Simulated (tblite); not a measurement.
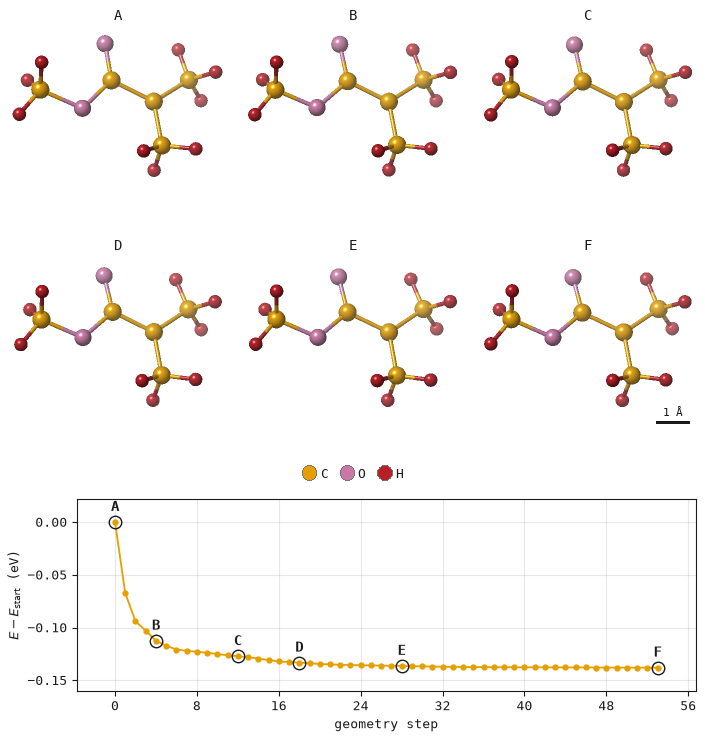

Frames of a relaxation of C5H9O2 (multiplicity 2), marked on the history of the run. A ball-and-stick model, seen at a tilt.

Computed with GFN2-xTB geometry optimisation, gas phase (tblite). 

What happens along the run?

After 53 geometry steps the energy has fallen by 0.138 eV. The largest move after the best rigid fit is that of an O atom, 0.23 Å. By element the largest moves are O 0.23 Å, H 0.11 Å, C 0.10 Å. Near-neighbour distances that change, for instance: C–C 1.479 → 1.432 Å, C–O 1.444 → 1.414 Å, C–O 1.203 → 1.222 Å, C–C 1.499 → 1.480 Å. Among the angles between lasting bonds that change: O–C–O 127.1° → 121.9°, O–C–C 109.7° → 113.0°, H–C–H 111.1° → 108.4°. Cost: 0.28 s on 1 thread of Arm Neoverse V1, with other jobs on the host. From step 0 to 4: a C atom moves most (0.05 Å), energy −0.113 eV. From step 4 to 12: an H atom moves most (0.05 Å), energy −0.015 eV. From step 12 to 18: an O atom moves most (0.07 Å), energy −0.006 eV. From step 18 to 28: an O atom moves most (0.06 Å), energy −0.003 eV. From step 28 to 53: an O atom moves most (0.06 Å), energy −0.002 eV.

```
step  E − E(0), eV
   0        0.0000
   1       -0.0674
   2       -0.0941
   3       -0.1030
   4       -0.1126
   5       -0.1173
   6       -0.1209
   7       -0.1221
   8       -0.1230
   9       -0.1240
  10       -0.1252
  12       -0.1272
  15       -0.1309
  17       -0.1328
  19       -0.1339
  21       -0.1350
  24       -0.1358
  26       -0.1361
  28       -0.1364
  30       -0.1368
  33       -0.1373
  35       -0.1376
  37       -0.1377
  39       -0.1377
  42       -0.1378
  44       -0.1378
  46       -0.1379
  48       -0.1380
  51       -0.1381
  53       -0.1381
```
